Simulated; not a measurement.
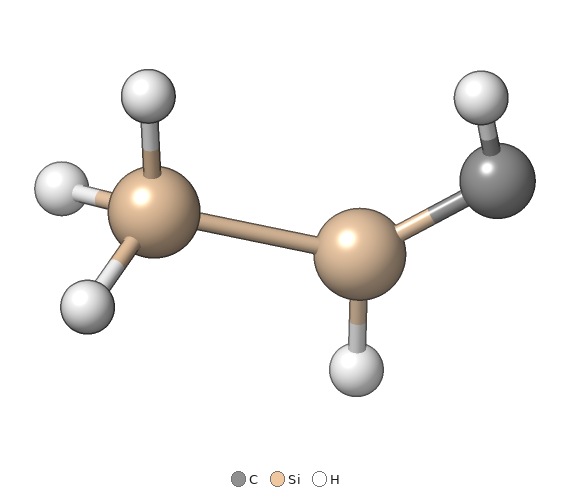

Source: calculation with the program.

The picture shows a molecular structure as a ball-and-stick model. Every bond is drawn as one stick, whatever its order.

State: charge −1, singlet.

> Which formula does it have?

CH5Si2(-), 8 atoms: 1 carbon, 5 hydrogen and 2 silicon.

> How many bonds of each kind are drawn?

4 Si–H, 1 C–Si, 1 Si–Si, 1 C–H. Sticks follow a distance rule.

The run behind this (8 atoms in its input) took 47 s of wall time on 2 threads of Arm Neoverse V1. The host was shared with other jobs. The program was a development build.
